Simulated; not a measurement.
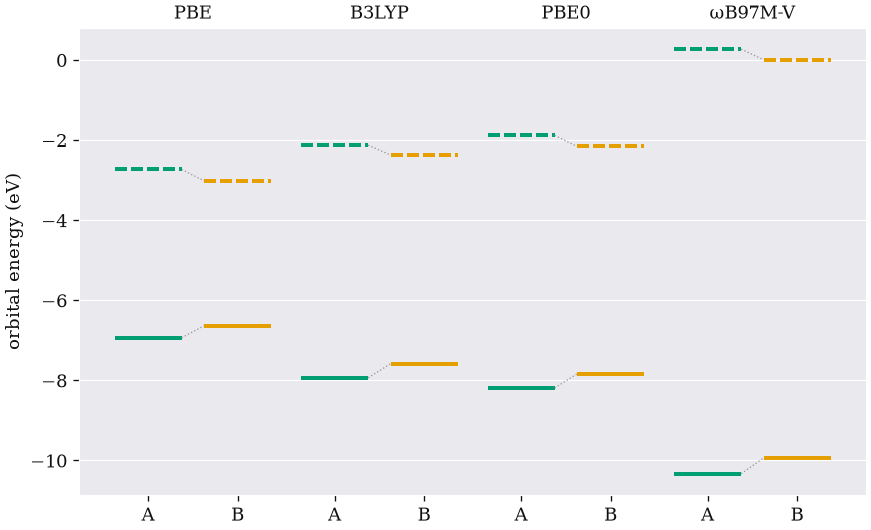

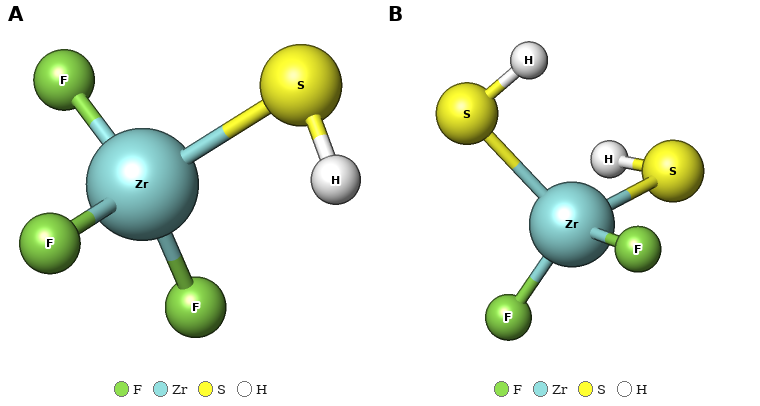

One change: A, ZrHSF₃ (SMILES [F][Zr]([F])([F])[SH]), becomes B, ZrH₂S₂F₂ (SMILES [F][Zr]([F])([SH])[SH]). F on Zr is replaced by SH. HOMO (solid) and LUMO (dashed) computed in def2-TZVPP at PBE0-D4/def2-TZVP geometries, both minima by their frequencies, gas phase. Empty levels above zero depend strongly on the basis.

> What does the change do to HOMO and LUMO?

PBE: the HOMO rises by 0.30 eV, the LUMO falls by 0.28 eV, and the separation goes from 4.20 to 3.62 eV. B3LYP: the HOMO rises by 0.35 eV, the LUMO falls by 0.25 eV, and the separation goes from 5.81 to 5.21 eV. PBE0: the HOMO rises by 0.35 eV, the LUMO falls by 0.28 eV, and the separation goes from 6.31 to 5.68 eV. ωB97M-V: the HOMO rises by 0.40 eV, the LUMO falls by 0.27 eV, and the separation goes from 10.60 to 9.94 eV.

> Do the functionals agree on the effect?

They agree on the direction for both levels; the HOMO shift lies between 0.30 and 0.40 eV and the LUMO shift between −0.28 and −0.25 eV, while the separations themselves differ by up to 6.4 eV between functionals.

Caveats: core potentials past krypton.
